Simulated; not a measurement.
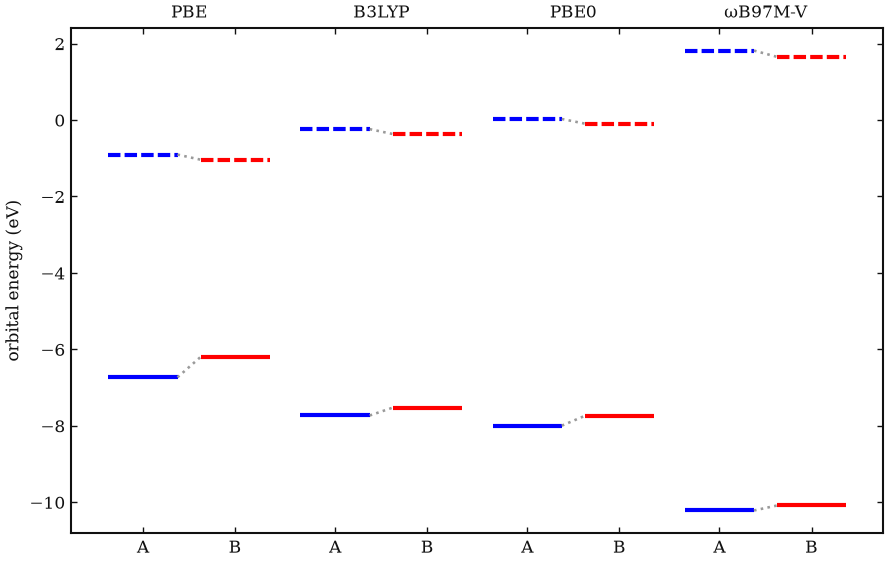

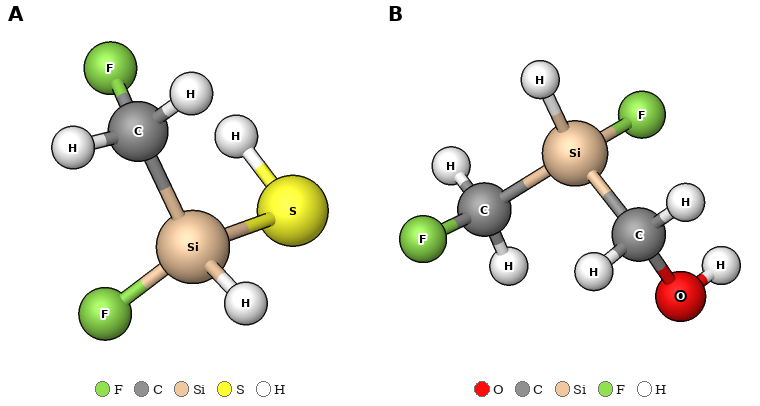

One change: A, CH₄F₂SSi (SMILES FC[Si@@H](F)S), becomes B, C₂H₆F₂OSi (SMILES OC[Si@@H](F)CF). SH on Si is replaced by CH₃O (bound through C). HOMO (solid) and LUMO (dashed) computed in def2-TZVPP at PBE0-D4/def2-TZVP geometries, both minima by their frequencies, gas phase. Empty levels above zero depend strongly on the basis.

Question: What does the change do to HOMO and LUMO?

Answer: PBE: the HOMO rises by 0.53 eV, the LUMO falls by 0.13 eV, and the separation goes from 5.83 to 5.16 eV. B3LYP: the HOMO rises by 0.21 eV, the LUMO falls by 0.13 eV, and the separation goes from 7.49 to 7.16 eV. PBE0: the HOMO rises by 0.26 eV, the LUMO falls by 0.12 eV, and the separation goes from 8.02 to 7.65 eV. ωB97M-V: the HOMO rises by 0.13 eV, the LUMO falls by 0.16 eV, and the separation goes from 12.03 to 11.74 eV.

Question: Do the functionals agree on the effect?

Answer: They agree on the direction for both levels; the HOMO shift lies between 0.13 and 0.53 eV and the LUMO shift between −0.16 and −0.12 eV, while the separations themselves differ by up to 6.6 eV between functionals.

Caveats: one conformer of each flexible molecule.
